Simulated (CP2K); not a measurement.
**SnSiH4F (SMILES [F][SnH][SiH3]) at GFN2-xTB**

Aim: the vertical electron affinity of SnSiH4F at GFN2-xTB, from 2 runs. 

The calculation is run with CP2K 2026.2.

3 further runs of the same task are left out: 3 set aside as unsound or not needed.

**1. The system as given**

The species is SnSiH4F (7 atoms), meant as a doublet with charge 0. As SMILES, `[F][SnH][SiH3]`. The coordinates come from a PBE0-D4/def2-TZVP relaxation.

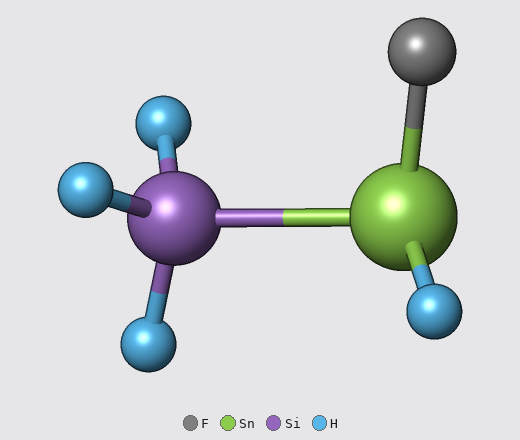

Viewed from a chosen angle; fluorine grey, tin green, silicon purple, hydrogen blue.

**2. Energy and forces at GFN2-xTB**

The input, gas.inp:

```
&GLOBAL
  PROJECT_NAME gas
  RUN_TYPE ENERGY_FORCE
  PRINT_LEVEL MEDIUM
&END GLOBAL
&FORCE_EVAL
  METHOD QUICKSTEP
  &DFT
    MULTIPLICITY 2
    LSD T
    &QS
      METHOD XTB
      EPS_DEFAULT 1.0E-10
      &XTB
        GFN_TYPE TBLITE
        &TBLITE
          METHOD GFN2
        &END TBLITE
        CHECK_ATOMIC_CHARGES F
      &END XTB
    &END QS
    # no periodic images
    &POISSON
      PERIODIC NONE
      POISSON_SOLVER ANALYTIC
    &END POISSON
    # self-consistent field
    &SCF
      SCF_GUESS ATOMIC
      EPS_SCF 1.0E-07
      MAX_SCF 150
      ADDED_MOS 2
      &DIAGONALIZATION
        ALGORITHM STANDARD
      &END DIAGONALIZATION
      &MIXING
        METHOD DIRECT_P_MIXING
        ALPHA 0.4
      &END MIXING
      &SMEAR ON
        METHOD FERMI_DIRAC
        ELECTRONIC_TEMPERATURE [K] 300
      &END SMEAR
    &END SCF
    # extra output
    &PRINT
      &MOMENTS
        PERIODIC F
        REFERENCE COM
        MAX_MOMENT 1
      &END MOMENTS
      &MO ON
        ENERGIES T
        OCCUPATION_NUMBERS T
        NDIGITS 6
        &EACH
          QS_SCF 0
        &END EACH
        ADD_LAST NUMERIC
      &END MO
      &HIRSHFELD OFF
      &END HIRSHFELD
    &END PRINT
  &END DFT
  &SUBSYS
    &CELL
      ABC 13.4 13.9 12.9
      PERIODIC NONE
    &END CELL
    &COORD
      F      4.978350     5.482700     7.692500
      Sn     6.480150     5.495600     6.463700
      Si     7.303550     7.960600     6.541200
      H      5.726450     4.997900     4.986800
      H      8.421650     8.094800     5.571300
      H      7.794850     8.238300     7.913200
      H      6.208850     8.902100     6.188300
    &END COORD
  &END SUBSYS
  # extra output
  &PRINT
    &FORCES ON
    &END FORCES
  &END PRINT
&END FORCE_EVAL
```

Launch:

```sh
$ OMP_NUM_THREADS=1 cp2k.psmp -i gas.inp -o gas.out
```

The log of the run:

```text
CP2K| version string:                                       CP2K version 2026.2
[...]
 GLOBAL| Method name                                                        CP2K
[...]
 GLOBAL| Run type                                                   ENERGY_FORCE
[...]
                             - Atoms:                                          7
[...]
                             - Spherical basis functions:                     26
[...]
 Number of electrons:                                                         10
[...]
  *** SCF run converged in    32 steps ***
[...]
  Fermi energy:                                                -0.33079246113959
[...]
 TB_DIPOLE| Moment [Debye]          3.65269772       2.47635731      -1.14893770
 TB_DIPOLE| Derivative [a.u.]       0.00000000       0.00000000       0.00000000
[...]
 ENERGY| Total FORCE_EVAL ( QS ) energy [hartree]            -10.618869303487569
 FORCES| Atomic forces [hartree/bohr]
 FORCES|   Atom     x               y               z               |f|
 FORCES|      1 -1.98729579E-02  3.27653397E-03  1.07988981E-02   2.28535846E-02
 FORCES|      2  3.56433061E-02 -1.25986267E-02  6.23213074E-03   3.83146202E-02
 FORCES|      3 -1.62348988E-03  1.70345961E-02 -1.67243509E-03   1.71933191E-02
 FORCES|      4 -1.37197306E-02 -1.59814075E-03 -1.62681232E-02   2.13409675E-02
 FORCES|      5 -5.55095125E-03 -8.29610158E-04  5.20410335E-03   7.65401884E-03
 FORCES|      6 -1.86201744E-03 -1.75795907E-03 -6.23427970E-03   6.73971605E-03
 FORCES|      7  6.98584097E-03 -3.52679336E-03  1.93970586E-03   8.06242546E-03
 FORCES| Sum     3.46944695E-17  1.86482774E-17 -2.88397778E-17
 FORCES| Total atomic force                                       4.88180013E-17
[...]
```

Wall time 0.52 s (1 thread of Arm Neoverse N1, shared host); peak memory 0.14 GiB.

**3. The singlet anion**

The input, run.inp:

```
&GLOBAL
  PROJECT run
  RUN_TYPE ENERGY_FORCE
  PRINT_LEVEL MEDIUM
&END GLOBAL
&FORCE_EVAL
  METHOD QUICKSTEP
  &DFT
    CHARGE -1
    # Quickstep
    &QS
      METHOD XTB
      EPS_DEFAULT 1.0E-10
      &XTB
        GFN_TYPE TBLITE
        &TBLITE
          METHOD GFN2
        &END TBLITE
        CHECK_ATOMIC_CHARGES F
      &END XTB
    &END QS
    &POISSON
      PERIODIC NONE
      POISSON_SOLVER ANALYTIC
    &END POISSON
    # self-consistent field
    &SCF
      SCF_GUESS ATOMIC
      EPS_SCF 1.0E-07
      MAX_SCF 150
      ADDED_MOS 4
      &DIAGONALIZATION
        ALGORITHM STANDARD
      &END DIAGONALIZATION
      &MIXING
        METHOD DIRECT_P_MIXING
        ALPHA 0.4
      &END MIXING
      &SMEAR ON
        METHOD FERMI_DIRAC
        ELECTRONIC_TEMPERATURE [K] 300
      &END SMEAR
    &END SCF
    # extra output
    &PRINT
      &MOMENTS
        PERIODIC F
        REFERENCE COM
        MAX_MOMENT 1
      &END MOMENTS
      &MO ON
        ENERGIES T
        OCCUPATION_NUMBERS T
        NDIGITS 6
        &EACH
          QS_SCF 0
        &END EACH
        ADD_LAST NUMERIC
      &END MO
      &HIRSHFELD OFF
      &END HIRSHFELD
    &END PRINT
  &END DFT
  &SUBSYS
    &CELL
      ABC 13.4 13.9 12.9
      PERIODIC NONE
    &END CELL
    &COORD
      F      4.978350     5.482700     7.692500
      Sn     6.480150     5.495600     6.463700
      Si     7.303550     7.960600     6.541200
      H      5.726450     4.997900     4.986800
      H      8.421650     8.094800     5.571300
      H      7.794850     8.238300     7.913200
      H      6.208850     8.902100     6.188300
    &END COORD
  &END SUBSYS
  # extra output
  &PRINT
    &FORCES ON
    &END FORCES
  &END PRINT
&END FORCE_EVAL
```

Launch:

```sh
$ OMP_NUM_THREADS=1 cp2k.psmp -i run.inp -o run.out
```

The log of the run:

```text
CP2K| version string:                                       CP2K version 2026.2
[...]
 GLOBAL| Method name                                                        CP2K
[...]
 GLOBAL| Run type                                                   ENERGY_FORCE
[...]
                             - Atoms:                                          7
[...]
                             - Spherical basis functions:                     26
[...]
 Number of electrons:                                                         20
[...]
  *** SCF run converged in    20 steps ***
[...]
  Fermi energy:                                                -0.04010970069917
[...]
 TB_DIPOLE| Moment [Debye]          2.23534501      -2.32872608      -0.24112437
 TB_DIPOLE| Derivative [a.u.]       0.00000000       0.00000000       0.00000000
[...]
 ENERGY| Total FORCE_EVAL ( QS ) energy [hartree]            -10.846178894953981
 FORCES| Atomic forces [hartree/bohr]
 FORCES|   Atom     x               y               z               |f|
 FORCES|      1 -3.80182202E-02  6.68145152E-03  2.01152776E-02   4.35275919E-02
 FORCES|      2  7.08669639E-02 -2.65730607E-02  1.39158088E-02   7.69539074E-02
 FORCES|      3 -2.19259302E-02 -6.51886036E-03 -9.24053061E-03   2.46704147E-02
 FORCES|      4 -2.22166742E-02  6.38047760E-03 -2.66719945E-02   3.52942828E-02
 FORCES|      5 -2.85422749E-03  7.20190273E-03  7.51214600E-03   1.07910312E-02
 FORCES|      6  5.54378117E-04  4.80300745E-03 -9.07604976E-03   1.02835254E-02
 FORCES|      7  1.35937101E-02  8.02508177E-03  3.44534239E-03   1.61573907E-02
 FORCES| Sum     4.33680869E-17 -1.04083409E-17 -2.16840434E-17
 FORCES| Total atomic force                                       4.95915543E-17
[...]
```

It took 0.44 s on 1 thread of Arm Neoverse N1, shared host; peak memory 0.14 GiB.

**4. Outcome**

Level: GFN2-xTB.

```
                                                  quantity         value
                             doublet SnSiH4F: total energy  -10.61887 Eh
doublet SnSiH4F: dipole moment (from atomic charges alone)        4.56 D
       doublet SnSiH4F: HOMO energy (highest over α and β)      -9.14 eV
        doublet SnSiH4F: LUMO energy (lowest over α and β)      -8.86 eV
                 doublet SnSiH4F: largest force on an atom    1.970 eV/Å
                               singlet anion: total energy  -10.84618 Eh
                                singlet anion: HOMO energy      -3.51 eV
                                singlet anion: LUMO energy      -0.20 eV
                              singlet anion: HOMO–LUMO gap       3.32 eV
                   singlet anion: largest force on an atom    3.957 eV/Å
         vertical electron affinity (to the singlet anion)      6.185 eV
```

What this shows: At fixed nuclei the extra electron is bound by 6.19 eV (143 kcal/mol). The largest force (doublet SnSiH4F) is 1.97 eV/Å: the shape isn't a stationary point for this species at this level. A minimal valence basis can't be trusted even for the sign of an electron affinity. No empirical shift is applied, and without it xTB methods put this difference several eV too high. The dipole (doublet SnSiH4F) comes from point charges on the atoms alone, without atomic dipoles, so it is partial.
